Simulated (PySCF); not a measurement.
NMR shielding calculation, with input and output: C$_{3}$H$_{9}$AlBr$_{3}$P

System: C$_{3}$H$_{9}$AlBr$_{3}$P ([AlBr3(PMe3)]).
Method: GIAO PBE0/pcSseg-1 NMR shielding, non-relativistic, gas phase (PySCF 2.14.0).

The geometry comes from this level: PBE0-D3(BJ)/def2-SVP. Figures and captions count atoms from 1; the log counts them from 0 in places.

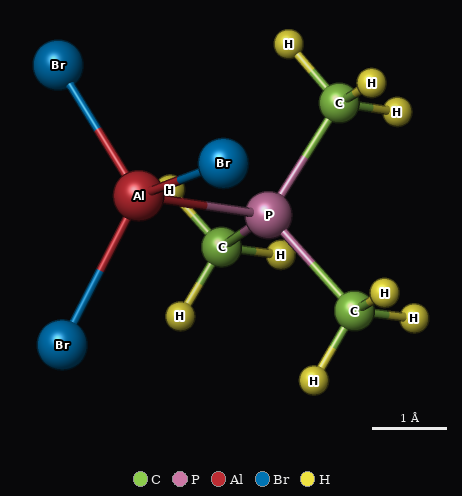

**Figure 1.** The structure (ball-and-stick view, seen at a tilt). Sticks mark near contacts. Bond lengths as drawn: Al–Br 2.28 to 2.29 Å, Al–P 2.39 Å, C–H 1.10 Å and C–P 1.82 Å.

Results in brief

- outcome: converged
- total energy: −8424.111549 hartree
- HOMO: −7.76 eV
- LUMO: 0.14 eV
- dipole moment: 7.41 D
- isotropic shielding, C: 176.2 to 176.5 ppm
- isotropic shielding, P: 380.4 ppm
- isotropic shielding, Al: 432.5 ppm
- isotropic shielding, Br: 2650.9 to 2655.8 ppm
- isotropic shielding, H: 29.6 to 30.3 ppm
- hardware: 1 CPU thread, shared host
- wall time: 76 s
- peak memory: 1.6 GiB

Spin–orbit coupling is left out, which matters for the heavy atoms.

The input
```
{"job": {"kind": "nmr", "xc": "PBE0", "basis": "pcSseg-1", "pop": false}, "charge": 0, "multiplicity": 1}
C     -0.788344     0.067589     1.678489
P     -0.098643    -0.013198    -0.001131
C     -0.415821    -1.694697    -0.613440
C     -1.077945     1.118968    -1.031954
Al     2.238442     0.508777    -0.038816
Br     2.748224     0.155341    -2.240868
Br     3.009956    -1.038804     1.455705
Br     2.246779     2.673107     0.688959
H     -0.219626    -0.622731     2.318383
H     -1.855111    -0.199894     1.691058
H     -0.653415     1.087456     2.066993
H      0.154220    -2.401771     0.007077
H     -0.041456    -1.766070    -1.645154
H     -1.486050    -1.945636    -0.582276
H     -2.150392     0.877941    -0.996007
H     -0.911532     2.146056    -0.675740
H     -0.712503     1.050308    -2.066961
```

The first line tells a small driver script what to run in PySCF; the rest is the geometry in Å.

Run as:
```bash
OMP_NUM_THREADS=1 python <driver script> task.json out
```

Output
```
coarse grid: 72552 points
cycle   1  E = -8424.0429135254  dE = -3.077e+00  |g| = 1.211e+00  |ddm| = 3.957e+00
cycle   2  E = -8424.0601690250  dE = -1.726e-02  |g| = 6.097e-01  |ddm| = 8.893e-01
cycle   3  E = -8424.0997458737  dE = -3.958e-02  |g| = 2.092e-01  |ddm| = 6.041e-01
cycle   4  E = -8424.1110670250  dE = -1.132e-02  |g| = 5.058e-02  |ddm| = 2.488e-01
cycle   5  E = -8424.1115533027  dE = -4.863e-04  |g| = 9.342e-03  |ddm| = 5.727e-02
cycle   6  E = -8424.1115752469  dE = -2.194e-05  |g| = 1.145e-03  |ddm| = 1.295e-02
cycle   7  E = -8424.1115755726  dE = -3.257e-07  |g| = 4.494e-04  |ddm| = 1.878e-03
final grid: 145016 points
cycle   8  E = -8424.1115491175  dE = -1.498e-07  |g| = 4.768e-04  |ddm| = 2.967e-03
cycle   9  E = -8424.1115491114  dE =  6.086e-09  |g| = 4.957e-04  |ddm| = 1.093e-03
cycle  10  E = -8424.1115491683  dE = -5.693e-08  |g| = 5.624e-05  |ddm| = 5.772e-04
cycle  11  E = -8424.1115491690  dE = -6.912e-10  |g| = 1.070e-05  |ddm| = 7.842e-05
```

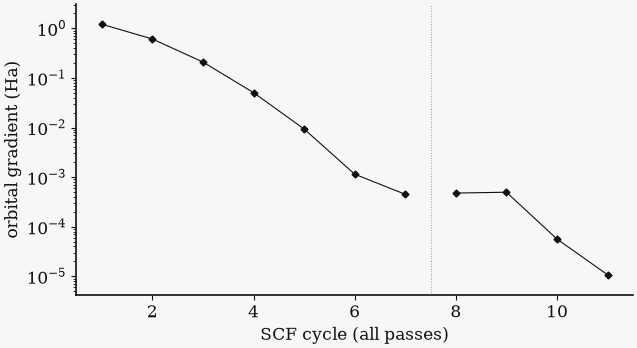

**Figure 2.** Convergence of the self-consistent field: orbital gradient against the SCF cycle. The dotted line marks the change from a coarse to the final integration grid. The first 7 cycles use a coarse grid, the final grid takes over at cycle 8, and the field converges after 11 cycles in all.

```
converged SCF energy = -8424.1115491690

GIAO shielding tensors (ppm)
atom      isotropic    diamagn.    paramagn.     s11        s22        s33       span
  0 C      176.164     256.289     -80.125    169.958    171.009    187.526     17.568
  1 P      380.446     972.344    -591.898    337.887    400.750    402.702     64.815
  2 C      176.194     256.346     -80.153    169.707    171.405    187.469     17.761
  3 C      176.518     256.275     -79.757    170.121    171.769    187.666     17.545
  4 Al     432.490     793.352    -360.862    369.697    461.760    466.014     96.318
  5 Br    2655.757    3125.989    -470.233   2478.226   2608.472   2880.572    402.346
  6 Br    2650.852    3126.169    -475.318   2473.210   2608.048   2871.297    398.087
  7 Br    2654.992    3125.954    -470.962   2475.743   2609.895   2879.337    403.594
  8 H       29.639      31.685      -2.046     23.589     29.673     35.656     12.067
  9 H       30.335      31.521      -1.185     25.245     27.344     38.416     13.171
 10 H       29.789      31.644      -1.855     24.176     29.173     36.017     11.841
 11 H       29.708      31.670      -1.963     23.945     29.457     35.721     11.777
 12 H       29.721      31.701      -1.981     23.810     29.470     35.883     12.073
 13 H       30.331      31.524      -1.194     25.252     27.317     38.422     13.170
 14 H       30.307      31.479      -1.172     25.204     27.325     38.393     13.189
 15 H       29.724      31.634      -1.910     23.816     29.448     35.909     12.093
 16 H       29.796      31.637      -1.842     24.133     29.245     36.009     11.876
```

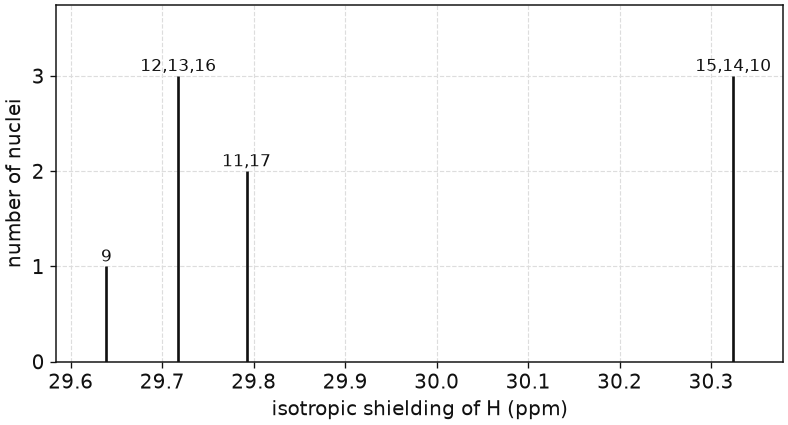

**Figure 3.** Isotropic shieldings of the hydrogen nuclei in this fixed geometry, labelled by atom number; shielding grows to the right, so chemical shift grows to the left. The least shielded is H9 (29.6 ppm), the most shielded H10 (30.3 ppm).

Hardware used: one thread of Arm Neoverse V1. The machine was shared with other jobs.
